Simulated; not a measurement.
```yaml
atoms:
  - { symbol: Zn, position_ang: [0.3140, 0.0000, 0.0006] }
  - { symbol: Cl, position_ang: [0.4995, 0.0000, 2.1966] }
  - { symbol: Cl, position_ang: [0.3282, 0.0000, -2.0904] }
  - { symbol: F, position_ang: [-2.4283, 0.0000, 0.9043] }
  - { symbol: H, position_ang: [-2.0282, 0.0000, 1.7386] }
```

Not at a stationary point (largest force 1.2 eV/Å).

Method: RKS PBE0-D4/def2-SVP.

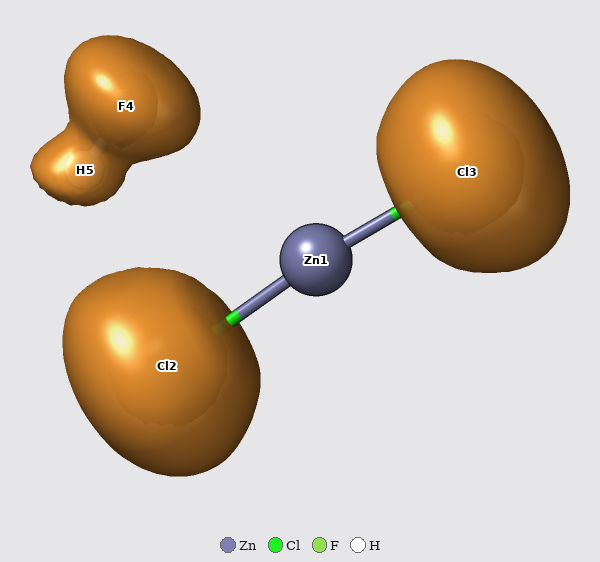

Cl2Zn···HF. Isosurface of the electron localisation function at 0.75 (orange), seen at a tilt. Only the valence region is drawn (cores and ρ < 0.01 e/Å³ removed).

**Where are the electrons localised?**

At this value the surface marks out two regions wrapped around Cl (the valence shell of each) and one joined region spread over several atoms (F, H), in which their bonds and any lone pairs are merged.

Values along some short contacts:
Zn1···F4 (2.89 Å): the ELF dips to about 0 between them. Zn–Cl (2.09 Å): the ELF peaks at about 0.75 in the valence shell of Cl, 0.9 Å from its nucleus, and is about 0.40 at the midpoint.

The PBE0-D4/def2-SVP relaxation behind this (5 atoms in its input) needed 14 s (wall time) on 2 threads of Arm Neoverse V2, with a peak memory of 0.19 GiB. The command was `dft run input.yaml --threads 2 --pin off --max-ram 3072MiB --backend cpu --events-out ev --progress --plain --runs-dir out`. The host was shared, and the program was a development build.
